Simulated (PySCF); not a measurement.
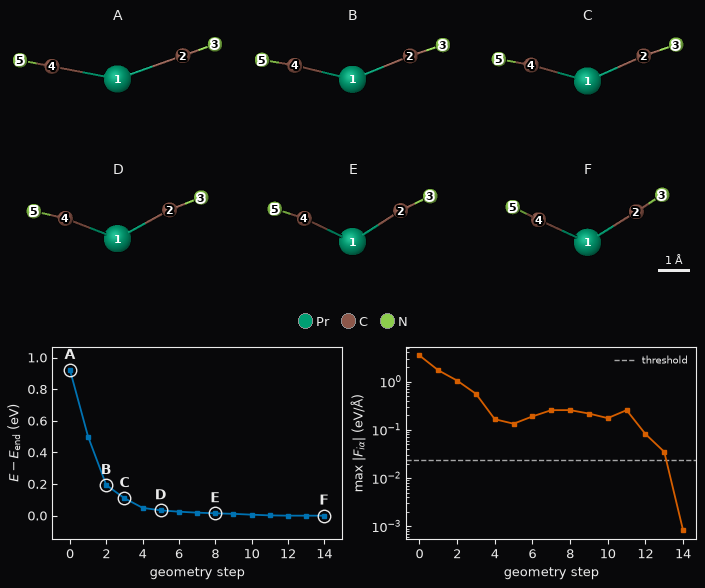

Frames of a relaxation of PrC2N2 (charge +2), marked on the history of the run. A ball-and-stick model, seen from a free direction.

Theory: RKS PBE0, Pr lcecp-2-SVP with ECP47, C def2-SVP, N def2-SVP; non-relativistic Hamiltonian with scalar-relativistic core potentials; density fitting (PySCF). (symmetry kept (C2v))

Q: What happens along the run?

A: Over 14 geometry steps the energy falls by 0.921 eV. Largest force component: 3.5 eV/Å at the start, 0.00083 eV/Å at the end. The largest moves after the best rigid fit, 0.81 Å, are those of N3 and N5. By element the largest moves are N 0.81 Å, C 0.55 Å, Pr 0.51 Å. Among the contacts that change: Pr1–C2 2.389 → 2.183 Å, C2–N3 1.170 → 1.180 Å. Bond angles that change, for instance: C2–Pr1–C4 131.8° → 96.7°. Cost: 81 s on 2 threads of Arm Neoverse V1 (shared host), peak memory 0.68 GiB. From step 0 to 2: C atoms move most (0.26 Å), energy −0.728 eV. From step 2 to 3: Pr1 moves most (0.09 Å), energy −0.083 eV. From step 3 to 5: Pr1 moves most (0.20 Å), energy −0.077 eV. From step 5 to 8: N atoms move most (0.22 Å), energy −0.019 eV. From step 8 to 14: N atoms move most (0.13 Å), energy −0.015 eV.

| step | E − E(0), eV | largest force component, eV/Å |
| --- | --- | --- |
| 0 | 0.0000 | 3.4663 |
| 1 | -0.4223 | 1.7106 |
| 2 | -0.7280 | 1.0465 |
| 3 | -0.8106 | 0.5571 |
| 4 | -0.8718 | 0.1657 |
| 5 | -0.8874 | 0.1338 |
| 6 | -0.8960 | 0.1894 |
| 7 | -0.9020 | 0.2553 |
| 8 | -0.9061 | 0.2558 |
| 9 | -0.9095 | 0.2171 |
| 10 | -0.9148 | 0.1745 |
| 11 | -0.9193 | 0.2552 |
| 12 | -0.9209 | 0.0819 |
| 13 | -0.9211 | 0.0350 |
| 14 | -0.9211 | 0.0008 |
